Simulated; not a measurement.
# AlRh: which structure is lowest, part 2 of 4

Which of 2 starting structures gives the lowest energy for AlRh? Each is relaxed alike.

DFT PBE, scalar-relativistic, plane waves, PAW. The steps go on from the part before.

**3. Coarse relaxation (candidate A)**

File input.yaml:

```yaml
crystal:
  lattice:
    - [2.5569105877, -1.8684548919, 0.0]
    - [2.5569105877, 1.8684548919, 0.0]
    - [-0.928091341, 0.0, 5.5223525649]
  atoms:
    - { symbol: Al, position: [0.0, 0.5, 0.0] }
    - { symbol: Al, position: [0.5, 0.0, 0.5] }
    - { symbol: Rh, position: [0.5816, 0.4184, 0.25] }
    - { symbol: Rh, position: [0.4184, 0.5816, 0.75] }
basis:
  ecutwfc: 420
kpoints:
  mp_grid: { grid: [6, 6, 4] }
hamiltonian:
  xc: pbe
scf:
  occupations: { method: gaussian, width: 0.1 }
  lower_state_search: "off"
output:
  forces: true
  stress: true
  eigenvalues: true
relax:
  adjacent_minimum: "off"
  f_tol: 0.04
  max_steps: 70
  cell: { stress_tol: 0.4 }
```

Started as:

```sh
$ dft run input.yaml --threads 1 --pin off --max-ram 2560MiB --backend cpu --events-out ev --progress --plain --runs-dir out
```

Standard output:

```text
Warning: RAYON_NUM_THREADS=1 ignored (pool sized by the plan → 1); use --threads N
Engine: dft, x86_64-unknown-linux-gnu
Pseudopotentials: kind: paw
Pseudopotential: Al, paw, valence charge 3, recommended cutoff 420 eV (normal), Al.paw
Pseudopotential: Rh, paw, valence charge 17, recommended cutoff 420 eV (normal), Rh.paw
Functional definition: PBE
  parameter kappa = 0.804
  parameter beta = 0.06672455060314922
  exchange = pbe_x(kappa = kappa, mu = beta*pi^2/3)
  correlation = pbe_c(beta = beta)
Crystal: 4 atoms, lattice volume = 52.766 Å³
Basis set: ecut = 420 eV, 1035 PW (Γ), exchange–correlation on 48×48×80 points (8 copies of the dense FFT grid, shifted against one another)
Bands: 24, of which v1, the nominal top of the filled ones, is band 20 counted from 1 (19 counted from 0)
Symmetry: 4 space group operations
Space group: C2/c (ITA 15), of the structure as read, at distance tolerance 3.8e-5 Å
k-points: 47 of 144
Non-local potential: Al, projectors of the file, l = 0: 2, l = 1: 2, l = 2: 1
Non-local potential: Rh, projectors of the file, l = 0: 3, l = 1: 2, l = 2: 2, l = 3: 1
PAW form: soft (Blöchl's): semilocal exchange-correlation on the pseudo side does not see the compensation charge
PAW one-centre angular grid: Al, 110 points (default); XC on 64 Gauss nodes
PAW one-centre angular grid: Rh, 590 points (default); XC on 64 Gauss nodes
Initial density: superposition of atomic densities (neutral atoms: chi_scale 0, normalization atom), corrected by the library's trained network
Initial wavefunctions: pseudopotential atomic-orbital guess
Functional: x = pbe(κ = 0.804, μ = 0.2195149727645171), c = pbe(β = 0.06672455060314922)
SCF iter   1: F=—  HF=-13878.435895 eV  |F-HF|=—  |Δ(HF+E_count)|=         —  Δρ=4.95e-3  dr2=5.84e-3  ethr=1.77e-3  ⟨swp⟩=5.7  Hψ=5142  notcnv=0
preconditioner: auto → Resta (q_TF=auto, 2.605 Å⁻¹)  ε∞=12.8  [insulator: Δε(μ)=0.146 eV  Ē_g=7.299 eV  σ=0.100 eV  W_gap=0.65  n_scr=20 (ndim 8)  ℏωp=25.0 eV  f_vac=0.000  D(μ)=0.72/eV (n_scr^D=2)  ε∞_Penn≈12.8]
SCF iter   2: F=—  HF=-13878.434701 eV  |F-HF|=—  |Δ(HF+E_count)|=   1.19e-3  Δρ=2.51e-3  dr2=1.80e-3  ethr=1.46e-5  ⟨swp⟩=1.7  Hψ=1585  notcnv=0
SCF iter   3: F=—  HF=-13878.433235 eV  |F-HF|=—  |Δ(HF+E_count)|=   1.47e-3  Δρ=4.50e-4  dr2=6.04e-5  ethr=4.49e-6  ⟨swp⟩=2.6  Hψ=1943  notcnv=0
SCF iter   4: F=—  HF=-13878.433260 eV  |F-HF|=—  |Δ(HF+E_count)|=   2.51e-5  Δρ=1.23e-4  dr2=6.67e-6  ethr=1.51e-7  ⟨swp⟩=2.3  Hψ=1853  notcnv=0
SCF iter   5: F=—  HF=-13878.433260 eV  |F-HF|=—  |Δ(HF+E_count)|=   4.90e-7  Δρ=4.84e-5  dr2=6.11e-7  ethr=1.67e-8  ⟨swp⟩=2.7  Hψ=1995  notcnv=0
SCF iter   6: F=-13878.433260 eV  HF=-13878.433260 eV  |F-HF|=1.34e-9  |Δ(HF+E_count)|=   8.01e-8  Δρ=1.08e-5  dr2=3.31e-8  ethr=2.50e-10  ⟨swp⟩=4.9  Hψ=4623  notcnv=0
SCF 1 converged in 6 iterations: F = -13878.433260 eV  dr2 = 3.31e-8
relax step   1: F+E_penalty+E_count = -13878.43325964 eV  Δ(F+E_penalty+E_count) = +0.000e0 eV  max|allowed force component| = 2.139e0 eV/Å  Δτ_max = 0.0000 Å  P = +67.030 GPa  Ω = 52.766 Å³  (6 SCF iters, dr2 threshold 1.00e-7 eV, accepted)
Crystal: 4 atoms, lattice volume = 58.052 Å³
Basis set: ecut = 420 eV, 1155 PW (Γ), exchange–correlation on 48×48×80 points (8 copies of the dense FFT grid, shifted against one another)
Initial density: handed on by an earlier stage of this run
Initial wavefunctions: those handed on with the density
iter 1 solved again at ethr=5.45e-5 eV; its pass at ethr=3.10e-3 eV (dr2=2.18e-2 eV) is discarded
SCF iter   1: F=—  HF=-13880.463062 eV  |F-HF|=—  |Δ(HF+E_count)|=         —  Δρ=8.66e-3  dr2=2.39e-2  ethr=5.45e-5  ⟨swp⟩=2.0  Hψ=6833  notcnv=0
preconditioner: auto → Resta (q_TF=auto, 2.564 Å⁻¹)  ε∞=14.0  [insulator: Δε(μ)=0.112 eV  Ē_g=6.610 eV  σ=0.100 eV  W_gap=0.52  n_scr=20 (ndim 8)  ℏωp=23.9 eV  f_vac=0.000  D(μ)=0.78/eV (n_scr^D=2)  ε∞_Penn≈14.0]
SCF iter   2: F=—  HF=-13880.455412 eV  |F-HF|=—  |Δ(HF+E_count)|=   7.65e-3  Δρ=4.84e-3  dr2=7.69e-3  ethr=5.45e-5  ⟨swp⟩=1.7  Hψ=1457  notcnv=0
preconditioner: auto → Kerker (q_TF=auto, 2.564 Å⁻¹)  [metal: Δε(μ)=0.097 eV  Ē_g=6.602 eV  σ=0.100 eV  W_gap=0.45  n_scr=20 (ndim 8)  ℏωp=23.9 eV  f_vac=0.000  D(μ)=0.78/eV (n_scr^D=2)]
SCF iter   3: F=—  HF=-13880.453004 eV  |F-HF|=—  |Δ(HF+E_count)|=   2.41e-3  Δρ=7.88e-4  dr2=3.79e-4  ethr=1.92e-5  ⟨swp⟩=2.5  Hψ=1676  notcnv=0
SCF iter   4: F=—  HF=-13880.452907 eV  |F-HF|=—  |Δ(HF+E_count)|=   9.68e-5  Δρ=2.12e-4  dr2=3.47e-5  ethr=9.47e-7  ⟨swp⟩=2.4  Hψ=1831  notcnv=0
SCF iter   5: F=—  HF=-13880.452901 eV  |F-HF|=—  |Δ(HF+E_count)|=   6.16e-6  Δρ=4.62e-5  dr2=1.14e-6  ethr=8.68e-8  ⟨swp⟩=2.5  Hψ=1622  notcnv=0
SCF iter   6: F=-13880.452901 eV  HF=-13880.452901 eV  |F-HF|=8.00e-8  |Δ(HF+E_count)|=   3.60e-8  Δρ=1.66e-5  dr2=1.46e-7  ethr=1.00e-9  ⟨swp⟩=5.0  Hψ=4576  notcnv=0
SCF 2 converged in 6 iterations: F = -13880.452901 eV  dr2 = 1.46e-7
relax step   2: F+E_penalty+E_count = -13880.45290085 eV  Δ(F+E_penalty+E_count) = -2.020e0 eV  max|allowed force component| = 1.407e0 eV/Å  Δτ_max = 0.0390 Å  P = +34.371 GPa  Ω = 58.052 Å³  energy of the carried Pulay correction = -3.463e-3 eV  (6 SCF iters, dr2 threshold 4.00e-7 eV, accepted)
Crystal: 4 atoms, lattice volume = 62.265 Å³
Basis set: ecut = 420 eV, 1207 PW (Γ), exchange–correlation on 48×48×80 points (8 copies of the dense FFT grid, shifted against one another)
iter 1 solved again at ethr=1.03e-4 eV; its pass at ethr=3.10e-3 eV (dr2=4.13e-2 eV) is discarded
SCF iter   1: F=—  HF=-13881.470146 eV  |F-HF|=—  |Δ(HF+E_count)|=         —  Δρ=1.13e-2  dr2=4.36e-2  ethr=1.03e-4  ⟨swp⟩=1.0  Hψ=5874  notcnv=0
preconditioner: auto → Kerker (q_TF=auto, 2.534 Å⁻¹)  [metal: Δε(μ)=0.096 eV  Ē_g=6.103 eV  σ=0.100 eV  W_gap=0.46  n_scr=20 (ndim 8)  ℏωp=23.1 eV  f_vac=0.000  D(μ)=0.98/eV (n_scr^D=2)]
SCF iter   2: F=—  HF=-13881.461741 eV  |F-HF|=—  |Δ(HF+E_count)|=   8.41e-3  Δρ=6.17e-3  dr2=1.34e-2  ethr=1.03e-4  ⟨swp⟩=1.0  Hψ=1128  notcnv=0
SCF iter   3: F=—  HF=-13881.459070 eV  |F-HF|=—  |Δ(HF+E_count)|=   2.67e-3  Δρ=1.06e-3  dr2=7.14e-4  ethr=3.34e-5  ⟨swp⟩=2.6  Hψ=1858  notcnv=0
SCF iter   4: F=—  HF=-13881.458933 eV  |F-HF|=—  |Δ(HF+E_count)|=   1.38e-4  Δρ=2.56e-4  dr2=4.33e-5  ethr=1.79e-6  ⟨swp⟩=2.4  Hψ=1675  notcnv=0
SCF iter   5: F=—  HF=-13881.458825 eV  |F-HF|=—  |Δ(HF+E_count)|=   1.07e-4  Δρ=8.15e-5  dr2=3.67e-6  ethr=1.08e-7  ⟨swp⟩=2.6  Hψ=1664  notcnv=0
SCF iter   6: F=-13881.458824 eV  HF=-13881.458824 eV  |F-HF|=5.12e-8  |Δ(HF+E_count)|=   6.76e-7  Δρ=3.36e-5  dr2=2.73e-7  ethr=1.00e-9  ⟨swp⟩=5.3  Hψ=4796  notcnv=0
SCF 3 converged in 6 iterations: F = -13881.458824 eV  dr2 = 2.73e-7
relax step   3: F+E_penalty+E_count = -13881.45882442 eV  Δ(F+E_penalty+E_count) = -1.006e0 eV  max|allowed force component| = 9.167e-1 eV/Å  Δτ_max = 0.0692 Å  P = +14.812 GPa  Ω = 62.265 Å³  energy of the carried Pulay correction = -5.995e-3 eV  (6 SCF iters, dr2 threshold 4.00e-7 eV, accepted)
[... from here on, the SCF cycles and remarks between the steps are left out ...]
relax step   4: F+E_penalty+E_count = -13882.01828345 eV  Δ(F+E_penalty+E_count) = -5.595e-1 eV  max|allowed force component| = 9.176e-1 eV/Å  Δτ_max = 0.1928 Å  P = +9.142 GPa  Ω = 61.074 Å³  energy of the carried Pulay correction = -5.298e-3 eV  (7 SCF iters, dr2 threshold 4.00e-7 eV, accepted)
relax step   5: F+E_penalty+E_count = -13882.53338199 eV  Δ(F+E_penalty+E_count) = -5.151e-1 eV  max|allowed force component| = 7.202e-1 eV/Å  Δτ_max = 0.1643 Å  P = +2.737 GPa  Ω = 60.635 Å³  energy of the carried Pulay correction = -5.037e-3 eV  (7 SCF iters, dr2 threshold 4.00e-7 eV, accepted)
relax step   6: F+E_penalty+E_count = -13882.92203571 eV  Δ(F+E_penalty+E_count) = -3.887e-1 eV  max|allowed force component| = 3.375e-1 eV/Å  Δτ_max = 0.1093 Å  P = -0.127 GPa  Ω = 59.840 Å³  energy of the carried Pulay correction = -4.561e-3 eV  (6 SCF iters, dr2 threshold 4.00e-7 eV, accepted)
relax step   7: F+E_penalty+E_count = -13883.28097439 eV  Δ(F+E_penalty+E_count) = -3.589e-1 eV  max|allowed force component| = 8.891e-2 eV/Å  Δτ_max = 0.0417 Å  P = -4.169 GPa  Ω = 59.646 Å³  energy of the carried Pulay correction = -4.443e-3 eV  (6 SCF iters, dr2 threshold 4.00e-7 eV, accepted)
relax step   8: F+E_penalty+E_count = -13883.63191096 eV  Δ(F+E_penalty+E_count) = -3.509e-1 eV  max|allowed force component| = 5.502e-2 eV/Å  Δτ_max = 0.0197 Å  P = -4.356 GPa  Ω = 58.146 Å³  energy of the carried Pulay correction = -3.521e-3 eV  (6 SCF iters, dr2 threshold 4.00e-7 eV, accepted)
relax step   9: F+E_penalty+E_count = -13883.98356074 eV  Δ(F+E_penalty+E_count) = -3.516e-1 eV  max|allowed force component| = 1.677e-1 eV/Å  Δτ_max = 0.0126 Å  P = -4.185 GPa  Ω = 56.494 Å³  energy of the carried Pulay correction = -2.476e-3 eV  (6 SCF iters, dr2 threshold 4.00e-7 eV, accepted)
relax step  10: F+E_penalty+E_count = -13884.31206599 eV  Δ(F+E_penalty+E_count) = -3.285e-1 eV  max|allowed force component| = 1.319e-1 eV/Å  Δτ_max = 0.0045 Å  P = -1.846 GPa  Ω = 54.468 Å³  energy of the carried Pulay correction = -1.152e-3 eV  (6 SCF iters, dr2 threshold 4.00e-7 eV, accepted)
relax step  11: F+E_penalty+E_count = -13884.56654280 eV  Δ(F+E_penalty+E_count) = -2.545e-1 eV  max|allowed force component| = 9.981e-2 eV/Å  Δτ_max = 0.0030 Å  P = -2.554 GPa  Ω = 53.184 Å³  energy of the carried Pulay correction = -2.863e-4 eV  (6 SCF iters, dr2 threshold 4.00e-7 eV, accepted)
relax step  12: F+E_penalty+E_count = -13884.43861689 eV  Δ(F+E_penalty+E_count) = +1.279e-1 eV  max|allowed force component| = 4.517e-2 eV/Å  Δτ_max = 0.0173 Å  P = +14.388 GPa  Ω = 49.759 Å³  energy of the carried Pulay correction = +2.129e-3 eV  (6 SCF iters, dr2 threshold 4.00e-7 eV, rejected (line search))
relax step  13: F+E_penalty+E_count = -13884.60418247 eV  Δ(F+E_penalty+E_count) = -3.764e-2 eV  max|allowed force component| = 1.327e-3 eV/Å  Δτ_max = 0.0117 Å  P = +0.272 GPa  Ω = 52.390 Å³  energy of the carried Pulay correction = +2.595e-4 eV  (7 SCF iters, accepted)
relax step  14: F+E_penalty+E_count = -13884.60457311 eV  Δ(F+E_penalty+E_count) = -3.906e-4 eV  max|allowed force component| = 3.708e-4 eV/Å  Δτ_max = 0.0002 Å  P = +0.027 GPa  Ω = 52.451 Å³  energy of the carried Pulay correction = +2.174e-4 eV  (6 SCF iters, dr2 threshold 4.00e-7 eV, accepted)
relax step  15: F+E_penalty+E_count = -13884.94167141 eV  Δ(F+E_penalty+E_count) = -3.371e-1 eV  max|allowed force component| = 3.812e-4 eV/Å  Δτ_max = 0.0000 Å  P = +7.339 GPa  Ω = 52.451 Å³  stress off target by 1.77e1 GPa  SCF on the basis re-selected at this cell (its energy is not comparable with the rows above)  (7 SCF iters)
relax step  16: F+E_penalty+E_count = -13885.05604257 eV  Δ(F+E_penalty+E_count) = -1.144e-1 eV  max|allowed force component| = 6.646e-5 eV/Å  Δτ_max = 0.0001 Å  P = +2.711 GPa  Ω = 53.422 Å³  energy of the carried Pulay correction = -5.757e-4 eV  (6 SCF iters, dr2 threshold 4.00e-7 eV, accepted)
relax step  17: F+E_penalty+E_count = -13885.07636590 eV  Δ(F+E_penalty+E_count) = -2.032e-2 eV  max|allowed force component| = 3.519e-5 eV/Å  Δτ_max = 0.0000 Å  P = -0.147 GPa  Ω = 54.153 Å³  energy of the carried Pulay correction = -1.006e-3 eV  (6 SCF iters, dr2 threshold 4.00e-7 eV, accepted)
Basis set: ecut = 420 eV, 1013 PW (Γ), exchange–correlation on 48×48×100 points (8 copies of the dense FFT grid, shifted against one another)
iter 1 solved again at ethr=5.77e-8 eV; its pass at ethr=3.10e-3 eV (dr2=2.31e-5 eV) is discarded
SCF iter   1: F=—  HF=-13885.077469 eV  |F-HF|=—  |Δ(HF+E_count)|=         —  Δρ=5.63e-4  dr2=4.44e-6  ethr=5.77e-8  ⟨swp⟩=3.0  Hψ=7633  notcnv=0
preconditioner: auto → Kerker (q_TF=auto, 2.594 Å⁻¹)  [metal: Δε(μ)=0.014 eV  Ē_g=6.817 eV  σ=0.100 eV  W_gap=0.08  n_scr=16 (ndim 8)  ℏωp=24.7 eV  f_vac=0.000  D(μ)=1.46/eV (n_scr^D=8)]
SCF iter   2: F=—  HF=-13885.077688 eV  |F-HF|=—  |Δ(HF+E_count)|=   2.19e-4  Δρ=2.86e-4  dr2=1.11e-6  ethr=1.11e-8  ⟨swp⟩=1.0  Hψ=1128  notcnv=0
SCF iter   3: F=—  HF=-13885.077767 eV  |F-HF|=—  |Δ(HF+E_count)|=   7.91e-5  Δρ=6.30e-6  dr2=2.32e-9  ethr=2.77e-9  ⟨swp⟩=1.0  Hψ=1128  notcnv=0
iter 4 did not close the SCF: its close was put off for the readings that it lacked (scf_convergence_deferred on its scf_iter line)
SCF iter   4: F=-13885.077768 eV  HF=-13885.077768 eV  |F-HF|=4.55e-11  |Δ(HF+E_count)|=   2.58e-8  Δρ=7.27e-7  dr2=1.19e-10  ethr=5.81e-12  ⟨swp⟩=2.0  Hψ=2055  notcnv=0
iter 5 did not close the SCF: its close was put off for the readings that it lacked (scf_convergence_deferred on its scf_iter line)
SCF iter   5: F=-13885.077768 eV  HF=-13885.077768 eV  |F-HF|=3.64e-12  |Δ(HF+E_count)|=  6.00e-11  Δρ=1.94e-7  dr2=1.46e-11  ethr=1.00e-12  ⟨swp⟩=1.0  Hψ=1128  notcnv=0
SCF iter   6: F=-13885.077768 eV  HF=-13885.077768 eV  |F-HF|=0.00e0  |Δ(HF+E_count)|=    0.00e0  Δρ=4.52e-8  dr2=8.65e-13  ethr=1.00e-12  ⟨swp⟩=1.0  Hψ=2444  notcnv=0
SCF 18 converged in 6 iterations: F = -13885.077768 eV  dr2 = 8.65e-13
relax step  18: F+E_penalty+E_count = -13885.07776752 eV  Δ(F+E_penalty+E_count) = -1.402e-3 eV  max|allowed force component| = 3.519e-5 eV/Å  Δτ_max = 0.0000 Å  P = -0.125 GPa  Ω = 54.153 Å³  stress off target by 2.13e-1 GPa  SCF on the basis re-selected at this cell (its energy is not comparable with the rows above)  (6 SCF iters)
basis re-selected at this cell: Δ(F+E_penalty+E_count) = -1.402e-3 eV, ΔP = +0.022 GPa vs the last step (what re-selecting the basis moved, of the pressure what is left beyond the Pulay correction that the steps carried, after the strain that the cell walked since its last selection, with what the two solves' SCF thresholds leave and, on support functions, any second-order correction that the steps lacked; it is no measure of the basis error at this ecutwfc). The dense FFT grid was sized anew with the basis: this SCF ran on 24×24×50 points, the steps before it on 20×20×48, so part of this shift can come from that change (see relax.cell in the input reference). This SCF's stress stands 2.13e-1 GPa from its target on what of the cell is left free (relax.cell.stress_tol is 4.00e-1 GPa) and its largest allowed force component is 3.52e-5 eV/Å (relax.f_tol is 4.00e-2 eV/Å): within both
SCF converged after 6 iterations
Free energy (F): -13885.077768 eV
Harris-Foulkes:  -13885.077768 eV  (|F-HF|=0.00e0)
Internal energy: -13885.070464 eV  (E = F + TS)
E sigma→0 (E₀):  -13885.074116 eV
Entropy (-TS):   -0.007304 eV (-1.826 meV/atom)
Fermi energy:    16.632296 eV
--- Per-component energies (eV) ---
  E_band       = -306.597013
  E_kinetic    = 1203.931413
  E_local      = -4401.035223  (includes V_loc(G=0)·N_el)
  E_nonlocal   = 729.713480
  E_hartree    = 1667.091983
  E_xc         = -527.615832
  E_vxc        = -620.850389  (∫ρ·V_xc dr)
  E_paw        = -8110.370272  (= ΣΔE_a)
  E_vpaw       = -552.542026  (= ΣTr[D̂ρ^β])
  E_aug_tail   = 0.001804  (compensation charges beyond the density's cutoff)
  E_ewald      = -4446.787816
  E_smearing   = -0.007304  (= −TS)
  E_closure    = 0.000000  (closes the sum)
  Σ components = -13885.077768   (vs F -13885.077768, Δ=0.00e0)
--- Forces (eV/Å), atoms counted from 1 ---
  atom   1  Al    -0.00000000     0.00000000     0.00000000
  atom   2  Al     0.00000000     0.00000000     0.00000000
  atom   3  Rh     0.00000000    -0.00003519    -0.00000000
  atom   4  Rh    -0.00000000     0.00003519     0.00000000
  max |Σ_I F_I| component: 3.16e-30 eV/Å
--- Stress (GPa, compression-positive) ---
       -0.205536       0.000000       0.043466
        0.000000      -0.210470      -0.000000
        0.043466      -0.000000       0.040678
  P = ⅓ Tr σ = -0.1251 GPa (-1.251 kbar)
--- Band table (eV; the first three rows and the last of 47) ---
  k-point 0: bands = ["-62.1861", "-62.1767", "-30.1934", "-30.0582", "-30.0573", "-30.0557", "-30.0469", "-30.0445", "5.9340", "9.7133", "10.0339", "11.8001", "11.8017", "12.4754", "13.4630", "13.4701", "14.9184", "14.9289", "14.9347", "15.1216", "16.8832", "21.5323", "21.5357", "21.6010"]
  k-point 1: bands = ["-62.1847", "-62.1781", "-30.1737", "-30.0773", "-30.0565", "-30.0541", "-30.0486", "-30.0462", "6.2229", "8.3298", "11.2760", "11.8882", "11.8892", "12.3653", "13.6368", "13.6438", "14.6578", "14.6636", "14.9477", "15.0911", "17.0936", "20.1912", "22.0424", "22.0448"]
  k-point 2: bands = ["-62.1814", "-62.1814", "-30.1257", "-30.1257", "-30.0526", "-30.0526", "-30.0502", "-30.0502", "7.0554", "7.0554", "11.9159", "11.9159", "12.1169", "12.1169", "14.1016", "14.1016", "14.1082", "14.1082", "15.0187", "15.0187", "18.1848", "18.1848", "23.3186", "23.3186"]
  k-point 46: bands = ["-62.1636", "-62.1636", "-30.1688", "-30.1688", "-30.1667", "-30.1667", "-30.1000", "-30.1000", "10.1349", "10.1349", "11.7100", "11.7100", "11.7116", "11.7116", "13.7559", "13.7559", "16.0901", "16.0901", "17.0219", "17.0219", "17.0309", "17.0309", "19.7483", "19.7483"]
--- Relaxed structure (16 steps of the walk, 15 accepted, 2 SCFs on fresh bases) ---
  F+E_penalty+E_count = -13885.07776752 eV   max|allowed force component| = 3.519e-5 eV/Å   (the final SCF, on the basis selected at the relaxed cell)
  cell:  # Å, volume = 54.1530 Å³
    - [2.019937542582086, -2.1239577886268433, -0.6626278190145779]
    - [2.019937542582086, 2.1239577886268433, -0.6626278190145779]
    - [-2.16431149574081, 0.0, 7.021142844355543]
  atoms:
    - { symbol: Al, position: [1.0408340855860843e-17, 0.5, 6.938893903907228e-18] }
    - { symbol: Al, position: [0.5, 0.0, 0.49999999999999994] }
    - { symbol: Rh, position: [0.7499987403518413, 0.25000125964815884, 0.25] }
    - { symbol: Rh, position: [0.25000125964815867, 0.7499987403518411, 0.7499999999999999] }
```

Wall time 38 s (1 thread of Intel Xeon Platinum 8488C (Sapphire Rapids), shared host); peak memory 0.39 GiB.

The steps of the relaxation:

```csv
step,E - E(step 1) (eV/cell),largest force component (eV/Å),pressure (GPa),volume (Å³)
1,0.0000,2.1387,67.03,52.77
2,-2.0196,1.4070,34.37,58.05
3,-3.0256,0.9167,14.81,62.26
4,-3.5850,0.9176,9.14,61.07
5,-4.1001,0.7202,2.74,60.63
6,-4.4888,0.3375,-0.13,59.84
7,-4.8477,0.0889,-4.17,59.65
8,-5.1987,0.0550,-4.36,58.15
9,-5.5503,0.1677,-4.19,56.49
10,-5.8788,0.1319,-1.85,54.47
11,-6.1333,0.0998,-2.55,53.18
12,-6.0054,0.0452,14.39,49.76
13,-6.1709,0.0013,0.27,52.39
14,-6.1713,0.0004,0.03,52.45
15,-6.5084,0.0004,7.34,52.45
16,-6.6228,0.0001,2.71,53.42
17,-6.6431,0.0000,-0.15,54.15
18,-6.6445,0.0000,-0.13,54.15
```

Step 1 is the start. Steps 15, 18 each repeat the geometry before them on a plane-wave basis chosen anew, so the energy can jump there without any move. Step 12 was tried and not accepted.

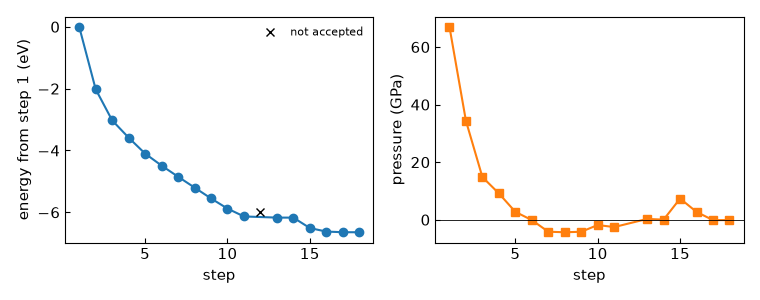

Energy and pressure along the relaxation.

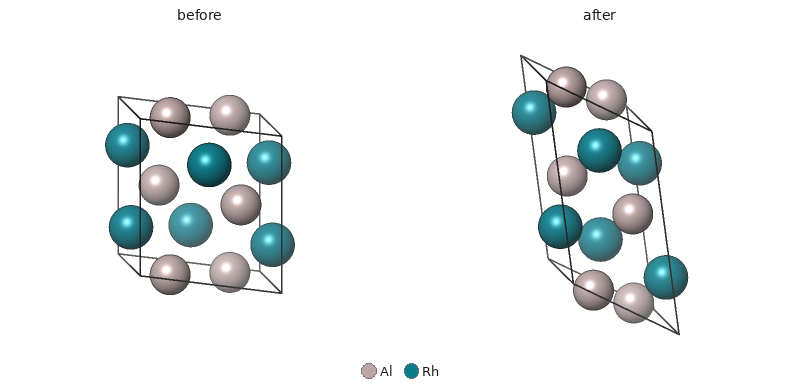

The structure before (left) and after (right) the relaxation, drawn at the same scale.

Lengths and angles in the start's conventional setting:

|  | before | after | change |
| --- | --- | --- | --- |
| a (Å) | 5.114 | 4.252 | -16.9 % |
| b (Å) | 3.737 | 4.248 | +13.7 % |
| c (Å) | 5.600 | 7.347 | +31.2 % |
| β (°) | 99.54 | 125.29 | +25.9 % |
| volume (Å³/atom) | 13.19 | 13.54 | +2.6 % |
| shortest distance (Å) | 2.130 | 2.600 | +22.1 % |
| space group (0.01 Å) | C2/c | Pm-3m | changed |

(Part 2 of 4 ends here.)
